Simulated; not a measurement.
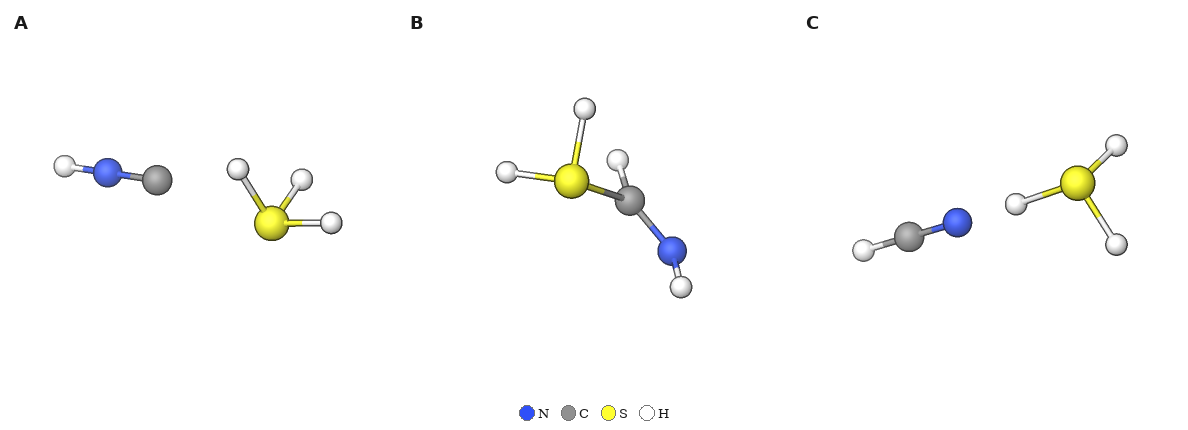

3 stationary structures of one formula. State: charge +1, singlet. Geometries: PBE0-D4/def2-TZVP. Electronic energies: RHF-CCSD(T) (frozen core)/def2-TZVPP, without zero-point energy. No frequency run is at hand to confirm each as a minimum. Each is one conformer, not always the lowest.

Question: Which structure is the most stable?

Answer: C is lowest; B lies 53.0 kJ/mol above it (Cs), A lies 73.4 kJ/mol above it.

Cost: 3 timed runs behind this (CCSD(T)/def2-TZVPP; inputs of 7 atoms) took 11 to 13 s of wall time each, on 2 threads of Intel Xeon 6975P-C. The hosts were shared with other jobs. The program was a development build.
